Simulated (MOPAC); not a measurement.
# C3H10F2OSi2 (SMILES CO[SiH](F)CC[SiH2]F): MNDO

What is the electrostatic solvation energy at fixed shape (COSMO, hexane) of C3H10F2OSi2 at MNDO? 

The calculation is run with MOPAC 23.2.5.

5 further runs of the same task are left out: 1 that didn't finish, 4 set aside as unsound or not needed.

**1. The molecule**

C3H10F2OSi2: 18 atoms, total charge 0, spin state singlet. As SMILES, `CO[SiH](F)CC[SiH2]F`. Geometry: relaxed at PBE0-D4/def2-TZVP. This is one conformer, not always the lowest.

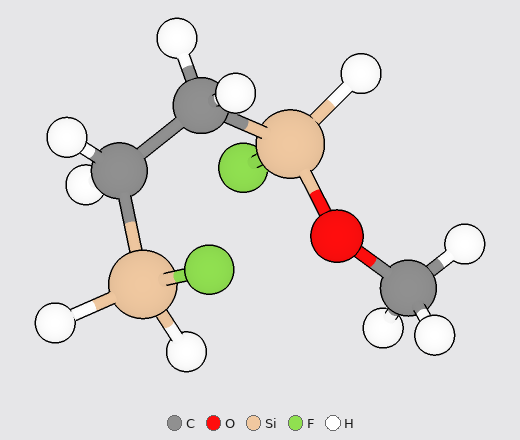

The structure, seen from a chosen angle (carbon grey, oxygen red, silicon light orange, fluorine green, hydrogen white).

**2. Energy and gradient at MNDO**

File c3h10f2osi2.mop:

```
MNDO 1SCF BONDS DISP GRADIENTS AUX(PRECISION=6) THREADS=1
C3H10F2OSi2

C 1.151000 1 -1.917600 1 -1.648800 1
O 0.809500 1 -0.803600 1 -0.854300 1
Si 0.077100 1 0.557400 1 -1.359700 1
F -1.373500 1 0.202900 1 -1.943900 1
C -0.106900 1 1.664000 1 0.112500 1
C -1.035000 1 1.151200 1 1.223900 1
Si -0.493200 1 -0.376800 1 2.154300 1
F 1.067300 1 -0.252800 1 2.507700 1
H 1.826500 1 -2.552000 1 -1.073700 1
H 0.261200 1 -2.496600 1 -1.912100 1
H 1.658400 1 -1.611400 1 -2.570200 1
H 0.823100 1 1.171500 1 -2.487400 1
H 0.899800 1 1.842800 1 0.506900 1
H -0.461700 1 2.634700 1 -0.254300 1
H -2.036200 1 0.943900 1 0.826000 1
H -1.174600 1 1.935900 1 1.976400 1
H -1.230300 1 -0.445100 1 3.444000 1
H -0.700000 1 -1.637000 1 1.404300 1
```

The run is started by

```bash
mopac c3h10f2osi2.mop
```

c3h10f2osi2.out:

```text
MOPAC v23.2.5
MNDO CALCULATION RESULTS
[...]
           Empirical Formula: C3 H10 O Si2 F2  =    18 atoms
      MOLECULAR POINT GROUP   :   C1
[...]
     SCF FIELD WAS ACHIEVED
[...]
                              SUM =       -278.65791 KCAL/MOL = FINAL HEAT OF FORMATION
          TOTAL ENERGY            =      -1988.00977 EV
          ELECTRONIC ENERGY       =      -7273.27746 EV
          CORE-CORE REPULSION     =       5285.26769 EV
          COSMO AREA              =        179.57 SQUARE ANGSTROMS
          COSMO VOLUME            =        190.13 CUBIC ANGSTROMS
          GRADIENT NORM           =        147.93669          =       34.86901 PER ATOM
          IONIZATION POTENTIAL    =         10.921084 EV
          HOMO LUMO ENERGIES (EV) =        -10.921  1.717
          NO. OF FILLED LEVELS    =         25
          MOLECULAR WEIGHT        =        156.2792         POINT GROUP:  C1
[...]
                             CARTESIAN COORDINATES
   1    C        1.151000000    -1.917600000    -1.648800000
   2    O        0.809500000    -0.803600000    -0.854300000
   3   Si        0.077100000     0.557400000    -1.359700000
   4    F       -1.373500000     0.202900000    -1.943900000
   5    C       -0.106900000     1.664000000     0.112500000
   6    C       -1.035000000     1.151200000     1.223900000
   7   Si       -0.493200000    -0.376800000     2.154300000
   8    F        1.067300000    -0.252800000     2.507700000
   9    H        1.826500000    -2.552000000    -1.073700000
  10    H        0.261200000    -2.496600000    -1.912100000
  11    H        1.658400000    -1.611400000    -2.570200000
  12    H        0.823100000     1.171500000    -2.487400000
  13    H        0.899800000     1.842800000     0.506900000
[...]
              NET ATOMIC CHARGES AND DIPOLE CONTRIBUTIONS
  ATOM NO.   TYPE          CHARGE      No. of ELECS.   s-Pop       p-Pop
    1          C           0.261484        3.7385     1.20791     2.53061
    2          O          -0.668956        6.6690     1.80114     4.86781
    3         Si           1.589358        2.4106     0.91889     1.49175
    4          F          -0.519450        7.5194     1.87033     5.64912
    5          C          -0.343629        4.3436     1.25259     3.09104
    6          C          -0.370435        4.3704     1.26273     3.10771
    7         Si           1.531341        2.4687     0.98958     1.47908
    8          F          -0.509518        7.5095     1.87087     5.63865
    9          H           0.006723        0.9933     0.99328
   10          H          -0.020037        1.0200     1.02004
   11          H          -0.031949        1.0319     1.03195
   12          H          -0.314887        1.3149     1.31489
[...]
 DIPOLE           X         Y         Z       TOTAL
 POINT-CHG.     0.169    -0.491    -0.940     1.074
 HYBRID        -0.145     0.532    -0.118     0.564
 SUM            0.025     0.040    -1.058     1.059
[...]
 * JOB ENDED NORMALLY *
[...]
```

Run time: 0.04 s. Hardware: 1 thread of Arm Neoverse N1, shared host.

**3. A single-point energy at MNDO (COSMO hexane)**

File run.mop:

```
MNDO EPS=1.88 1SCF SINGLET BONDS PL AUX(PRECISION=6) T=10M THREADS=1
C3H10F2OSi2

C     0.000000  0    0.000000  0    0.000000  0   0   0   0
O     1.410265  1    0.000000  0    0.000000  0   1   0   0
Si    1.626087  1  126.520890  1    0.000000  0   2   1   0
F     1.603496  1  109.612480  1   61.554970  1   3   2   1
C     1.850890  1  109.392210  1 -117.436950  1   3   4   2
C     1.536081  1  115.846940  1   53.785120  1   5   3   4
Si    1.869218  1  117.251820  1   66.324590  1   6   5   3
F     1.604814  1  109.165490  1   43.974600  1   7   6   5
H     1.090644  1  108.203390  1  166.979720  1   1   2   3
H     1.093760  1  108.837270  1 -120.598520  1   1   9   2
H     1.095532  1  108.615070  1 -118.308890  1   1   9  10
H     1.485039  1  105.616910  1  119.463740  1   3   4   2
H     1.095886  1  110.432520  1  -55.497720  1   5   6   7
H     1.096669  1  105.851970  1  119.024860  1   5  13   6
H     1.097132  1  110.612280  1 -178.381570  1   6   5  13
H     1.096129  1  105.546490  1  118.409730  1   6  15   5
H     1.487047  1  107.130800  1 -117.891300  1   7   8   6
H     1.481003  1  109.324050  1  117.079150  1   7  17   8
```

The run is started by

```bash
mopac run.mop
```

run.out (excerpt; [...] marks lines left out):

```text
MOPAC v23.2.5
MNDO CALCULATION RESULTS
[...]
           Empirical Formula: C3 H10 O Si2 F2  =    18 atoms
      MOLECULAR POINT GROUP   :   C1
[...]
     SCF FIELD WAS ACHIEVED
[...]
          FINAL HEAT OF FORMATION =       -281.67027 KCAL/MOL =   -1178.50843 KJ/MOL
          VAN DER WAALS AREA      =        179.57 SQUARE ANGSTROMS
          DIELECTRIC ENERGY       =         -0.13240 EV
          COSMO AREA              =        179.57 SQUARE ANGSTROMS
          COSMO VOLUME            =        190.54 CUBIC ANGSTROMS
          IONIZATION POTENTIAL    =         10.886510 EV
          HOMO LUMO ENERGIES (EV) =        -10.887  1.801
          NO. OF FILLED LEVELS    =         25
          MOLECULAR WEIGHT        =        156.2792         POINT GROUP:  C1
[...]
                             CARTESIAN COORDINATES
   1    C        0.000000000     0.000000000     0.000000000
   2    O        1.410265000     0.000000000     0.000000000
   3   Si        2.377975119     1.306788451     0.000000000
   4    F        2.120094726     2.167488553     1.328116132
[...]
              NET ATOMIC CHARGES AND DIPOLE CONTRIBUTIONS
  ATOM NO.   TYPE          CHARGE      No. of ELECS.   s-Pop       p-Pop
    1          C           0.260129        3.7399     1.20818     2.53169
    2          O          -0.673803        6.6738     1.80112     4.87268
    3         Si           1.600500        2.3995     0.91726     1.48224
    4          F          -0.524927        7.5249     1.87020     5.65472
    5          C          -0.346214        4.3462     1.25278     3.09343
    6          C          -0.372999        4.3730     1.26273     3.11027
    7         Si           1.550213        2.4498     0.98672     1.46307
    8          F          -0.516160        7.5162     1.87078     5.64538
    9          H           0.005208        0.9948     0.99479
   10          H          -0.018424        1.0184     1.01842
   11          H          -0.027213        1.0272     1.02721
   12          H          -0.317588        1.3176     1.31759
[...]
 DIPOLE           X         Y         Z       TOTAL
 POINT-CHG.    -0.957     0.542    -0.166     1.112
 HYBRID         0.387     0.379    -0.097     0.551
 SUM           -0.570     0.921    -0.263     1.115
[...]
 * JOB ENDED NORMALLY *
[...]
```

Run time: 0.04 s. Hardware: 1 thread of Arm Neoverse N1, shared host.

**4. Outcome**

At MNDO:

| quantity | value |
| --- | --- |
| gas phase: total energy | -73.05801 Eh |
| gas phase: dipole moment | 1.06 D |
| gas phase: HOMO energy | -10.92 eV |
| gas phase: LUMO energy | 1.72 eV |
| gas phase: HOMO–LUMO gap | 12.64 eV |
| gas phase: heat of formation at this unrelaxed shape | -278.7 kcal/mol |
| gas phase: largest force on an atom | 2.842 eV/Å |
| COSMO, hexane: dipole moment | 1.11 D |
| COSMO, hexane: HOMO energy | -10.89 eV |
| COSMO, hexane: LUMO energy | 1.80 eV |
| COSMO, hexane: HOMO–LUMO gap | 12.69 eV |
| COSMO, hexane: heat of formation | -281.7 kcal/mol |
| energy change from gas to solvent at fixed shape | -0.131 eV |

What this shows: The solvent model (COSMO, hexane) lowers the energy by 0.13 eV (−12.6 kJ/mol) at the same shape. It holds the electrostatic part alone, without cavity or dispersion terms. The largest force (gas phase) is 2.84 eV/Å: the shape isn't a stationary point for this species at this level.
